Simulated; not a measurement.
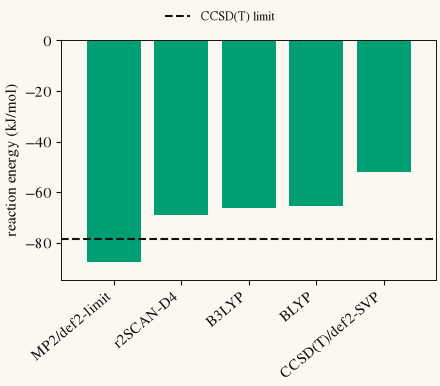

Electronic reaction energy of C₂H₅ClFGaO (CC[O][Ga]([F])[Cl]) + GaH₂SF ([F][GaH][SH]) → C₂H₆FGaS (C[CH2][Ga]([F])[SH]) + GaHOClF ([OH][Ga]([F])[Cl]) (SMILES in brackets) at several levels (functionals in def2-TZVPP unless a basis is named), isolated molecules at PBE0-D4 triple-zeta geometries, minima by their frequencies, no zero-point or thermal terms. The line is frozen-core CCSD(T) at the basis limit (MP2 extrapolated from triple and quadruple zeta, plus CCSD(T) less MP2 in a smaller set). No dispersion term is added to B3LYP and BLYP. The distance of CCSD(T)/def2-SVP to the limit includes basis error. The limit lies 5.8 kJ/mol from CCSD(T)/def2-TZVPP, so the line itself is uncertain by a part of that.

> Which level comes closest to the line (CCSD(T) limit), and which misses most?

Closest MP2/def2-limit (−87.6 kJ/mol), against −78.7 kJ/mol; farthest CCSD(T)/def2-SVP (−52.2 kJ/mol).

> Give the values.

| level | kJ/mol | less CCSD(T) limit |
| --- | --- | --- |
| MP2/def2-limit | −87.6 | −8.9 |
| r2SCAN-D4 | −69.0 | 9.8 |
| B3LYP | −66.3 | 12.5 |
| BLYP | −65.7 | 13.1 |
| CCSD(T)/def2-SVP | −52.2 | 26.5 |
| CCSD(T) limit | −78.7 | 0.0 |

Caveats: no scalar relativity up to krypton; outer-core shells are correlated without core-valence functions, which makes the correlated values less sure; one conformer of each flexible molecule.
